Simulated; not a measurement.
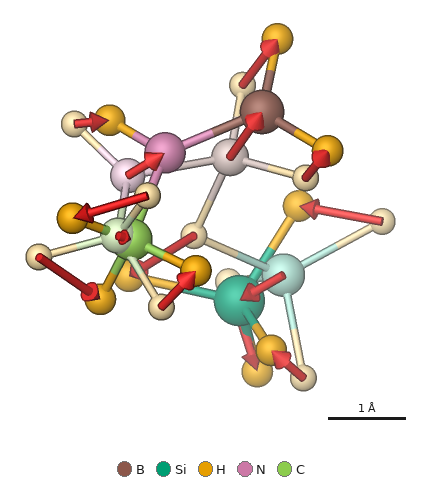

A relaxation of CH10BNSi (started from a transition state, displaced along its imaginary mode). The starting structure is drawn faded, the final one solid; red arrows show the displacements, at their true length. The two geometries are superimposed by the best rigid fit.

The picture is a ball-and-stick view, seen from a free direction.

The calculation used RKS PBE0-D4/def2-TZVP.

Input file:
```yaml
crystal:
  periodic: [false, false, false]
  atoms:
    - {symbol: B, position_ang: [-0.786504, 0.042547, 0.484688]}
    - {symbol: Si, position_ang: [0.628573, -1.751608, 0.908002]}
    - {symbol: H, position_ang: [-1.420733, -0.669938, -0.291543]}
    - {symbol: H, position_ang: [-1.234941, 0.046397, 1.618576]}
    - {symbol: H, position_ang: [0.525696, -0.250127, 0.554558]}
    - {symbol: N, position_ang: [-0.118865, 1.257741, -0.020022]}
    - {symbol: C, position_ang: [0.011053, 1.439203, -1.426767]}
    - {symbol: H, position_ang: [1.230489, -2.360375, -0.296057]}
    - {symbol: H, position_ang: [1.636626, -1.631595, 1.979981]}
    - {symbol: H, position_ang: [-0.492942, -2.612719, 1.385834]}
    - {symbol: H, position_ang: [-0.139908, 2.061700, 0.566781]}
    - {symbol: H, position_ang: [0.415116, 0.533085, -1.906838]}
    - {symbol: H, position_ang: [-0.958225, 1.645042, -1.901859]}
    - {symbol: H, position_ang: [0.704465, 2.250746, -1.655433]}
basis:
  gaussian: {orbitals: def2-TZVP}
hamiltonian: {xc: pbe0, dispersion: d4}
relax: {f_tol: 0.005, max_steps: 200}
```

Command:
```bash
dft run in.yaml --threads 4 --pin off --events-out ev --progress --plain --max-ram 9574MiB
```

Which element moves most?

Hydrogen: up to 1.53 Å, against 1.08 Å for boron.

What did the optimiser do to the structure, and how much energy did it gain?

Over 61 accepted moves (67 points after the start) the energy falls by 1.382 eV. The largest force component goes from 0.94 to 0.0047 eV/Å. The line search rejected the trial steps at points 14, 16, 28, 39, 47, 49 of the run, counted from 0. The forces were under the threshold at step 34 (counted from 0), but the run went on from there. The largest move after the best rigid fit is that of H5, 1.53 Å. Largest moves by element: H 1.53 Å, B 1.08 Å, Si 0.76 Å, N 0.63 Å, C 0.23 Å. Some distances before and after: B1–H5 1.346 → 3.852 Å, B1–Si2 2.324 → 3.702 Å, B1–N6 1.476 → 1.384 Å, Si2–H5 1.546 → 1.486 Å. Bonds break: B1–H5 (1.35 → 3.85 Å). Bond angles that change, for instance: H5–Si2–H10 125.7° → 109.8°, H5–Si2–H9 97.6° → 108.9°, H3–B1–H4 113.5° → 122.3°. Among other motions, groups turn about N6–C7 by about 35°.

The PBE0-D4/def2-TZVP run behind this (14 atoms in its input) took 3 min of wall time on 4 threads of Arm Neoverse V1. The host was shared, and the program was a development build.
